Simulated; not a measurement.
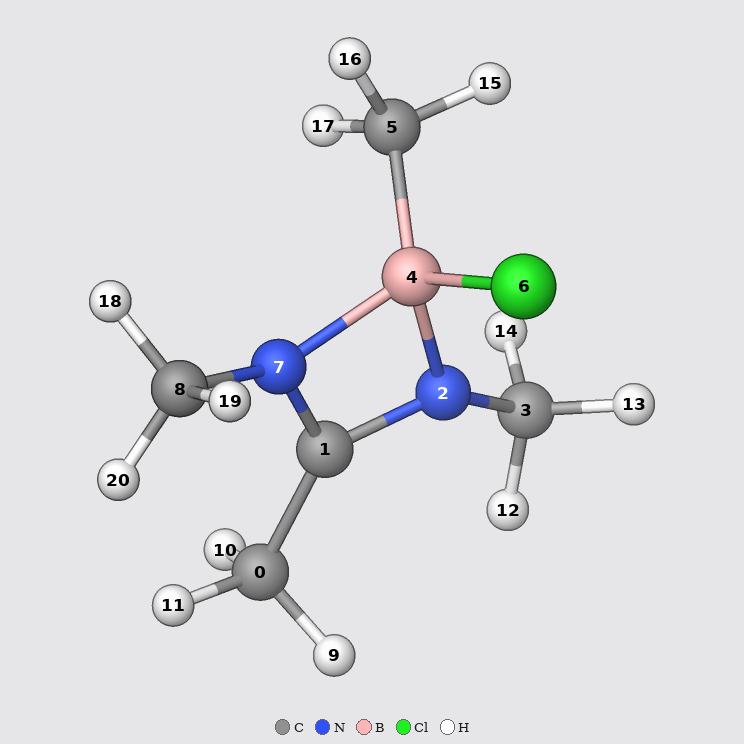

The structure as it stands in the input. Atoms are numbered from 0, in the order of the input.

Input file:

```yaml
crystal:
  periodic: [false, false, false]
  atoms:
    - {symbol: C, position_ang: [1.738264, -0.899955, -1.159366]}
    - {symbol: C, position_ang: [0.659954, -0.175340, -0.447657]}
    - {symbol: N, position_ang: [-0.554443, 0.117731, -0.878314]}
    - {symbol: C, position_ang: [-1.288716, -0.431439, -1.971716]}
    - {symbol: B, position_ang: [-0.858582, 0.754748, 0.539923]}
    - {symbol: C, position_ang: [-1.971061, 0.035579, 1.408736]}
    - {symbol: Cl, position_ang: [-1.013859, 2.594973, 0.473032]}
    - {symbol: N, position_ang: [0.645655, 0.315915, 0.778615]}
    - {symbol: C, position_ang: [1.715954, 0.698478, 1.640968]}
    - {symbol: H, position_ang: [1.859569, -0.503269, -2.168826]}
    - {symbol: H, position_ang: [1.484778, -1.960036, -1.242054]}
    - {symbol: H, position_ang: [2.685095, -0.814712, -0.628494]}
    - {symbol: H, position_ang: [-0.614987, -0.827460, -2.735855]}
    - {symbol: H, position_ang: [-1.901984, 0.346229, -2.431577]}
    - {symbol: H, position_ang: [-1.955307, -1.240737, -1.650484]}
    - {symbol: H, position_ang: [-2.969264, 0.232122, 1.006478]}
    - {symbol: H, position_ang: [-1.965942, 0.403330, 2.438271]}
    - {symbol: H, position_ang: [-1.826994, -1.049550, 1.439940]}
    - {symbol: H, position_ang: [1.541842, 0.328007, 2.654241]}
    - {symbol: H, position_ang: [1.795405, 1.789680, 1.688383]}
    - {symbol: H, position_ang: [2.669923, 0.296306, 1.292555]}
basis:
  gaussian: {orbitals: "6-31G*"}
hamiltonian: {xc: {name: BLYP}}
md: {timestep: 1 fs, n_steps: 30, ensemble: nve, temperature: 1000, initial_velocities: maxwell_boltzmann, seed: 963}
```

Command:

```sh
dft run in.yaml --threads 4 --pin off --events-out ev --progress --plain --max-ram 66560MiB --backend cpu
```

Output (its end):

```
mean field -21555.32340371 eV, -792.1435243635 hartree, gradient 2.5e-5 eV, S^2 0.000000; 1 other end points of the search recorded, 0 dependent functions left out
the calculation of the forces begins
reference -21555.32378450 eV, -792.1435383571 hartree; 39, 39 occupied and 124, 124 virtual orbitals, 2087 factors
md step    30: t =    30.00 fs  T =   471.3 K  F+E_penalty+E_count = -21555.32340371 eV  E_kin = 1.157450 eV  conserved = -21554.16595371 eV  (56 SCF iters)
Total energy: -21555.32378450 eV, -792.1435383571 hartree
Atom 0 at     1.611746    -0.895628    -1.259377 Å, force     2.407204     2.486155    -0.609142 eV/Å
Atom 1 at     0.622188    -0.137191    -0.418680 Å, force    -0.435762    -0.067819    -0.321996 eV/Å
Atom 2 at    -0.614790     0.145114    -0.921656 Å, force     0.894826     0.023331     2.347377 eV/Å
Atom 3 at    -1.236144    -0.440616    -2.109402 Å, force    -1.530748     1.318232     0.537566 eV/Å
Atom 4 at    -0.924212     0.697979     0.670577 Å, force     0.538163     0.527220    -0.845247 eV/Å
Atom 5 at    -1.907947    -0.205689     1.571641 Å, force    -3.111267     2.522305    -1.290095 eV/Å
Atom 6 at    -0.904189     2.657916     0.393167 Å, force    -0.539651    -0.822446     0.658515 eV/Å
Atom 7 at     0.606939     0.258774     0.896520 Å, force    -0.722294    -0.134584    -1.771251 eV/Å
Atom 8 at     1.637842     0.817667     1.749055 Å, force     0.776320     1.214962     0.694855 eV/Å
Atom 9 at     1.620757    -0.402251    -2.307146 Å, force     0.167221    -0.722674     1.318524 eV/Å
Atom 10 at     1.265037    -1.875688    -1.365805 Å, force    -0.584851    -2.077324    -0.313352 eV/Å
Atom 11 at     2.701811    -0.945394    -0.889345 Å, force    -1.433540     0.250927    -0.236495 eV/Å
Atom 12 at    -0.473323    -0.802947    -2.746513 Å, force     1.006538    -0.657493    -1.021238 eV/Å
Atom 13 at    -1.796442     0.380059    -2.717895 Å, force     0.485230    -1.239339     1.082417 eV/Å
Atom 14 at    -1.902838    -1.299522    -1.826158 Å, force     0.057873     0.592978    -0.304995 eV/Å
Atom 15 at    -2.957992    -0.297697     0.993076 Å, force     1.992058    -0.358831     0.911349 eV/Å
Atom 16 at    -2.275652     0.336675     2.506424 Å, force     0.922105    -0.904394    -0.486050 eV/Å
Atom 17 at    -1.390813    -1.146133     1.686849 Å, force    -0.227281    -0.719910     0.550912 eV/Å
Atom 18 at     1.538292     0.389217     2.828057 Å, force    -0.152293     1.004438    -1.398251 eV/Å
Atom 19 at     1.521988     2.046148     1.694789 Å, force     0.503711    -2.801374     0.490753 eV/Å
Atom 20 at     2.684595     0.484018     1.435714 Å, force    -1.013561     0.565639     0.005845 eV/Å
Dipole moment:     0.547387    -0.885020    -0.376256 e Å
```

The calculation finished and met its thresholds.

The calculation behind this (21 atoms in its input) took 75 s of wall time on 4 threads of AMD EPYC 7R13. The host was shared, and the program was a development build.
